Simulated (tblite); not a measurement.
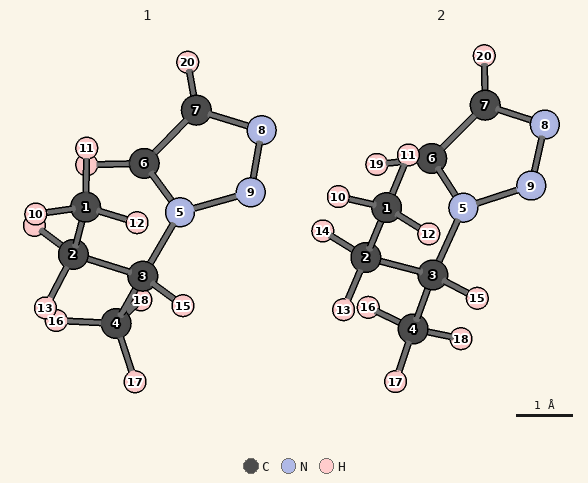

Two geometries of C₆H₁₁N₃, drawn at one scale. One is the start of a relaxation, the other its converged end. The picture is a ball-and-stick view, seen from a free direction.

Theory: GFN2-xTB geometry optimisation, gas phase in tblite 0.8.0. 

### Which of the two is the end point?

Structure 2 is the relaxed one. The atom that moves furthest after the best rigid fit is H18 (0.88 Å). Largest moves by element: H 0.88 Å, N 0.30 Å, C 0.19 Å. Some distances before and after: N8–N9 1.336 → 1.279 Å, C1–H10 1.136 → 1.087 Å, C1–C2 1.483 → 1.524 Å, C1–H12 1.128 → 1.087 Å. Bond angles that change, for instance: C3–N5–C6 121.9° → 129.1°, C3–N5–N9 128.1° → 121.2°, C2–C3–C4 105.3° → 111.9°. Among other motions, torsion angles change about C3–C4 by about 50°, C1–C2 by about 25°. Over 88 geometry steps the energy falls by 0.653 eV. Cost: 0.6 s on 1 thread of Arm Neoverse V1, on a shared host.
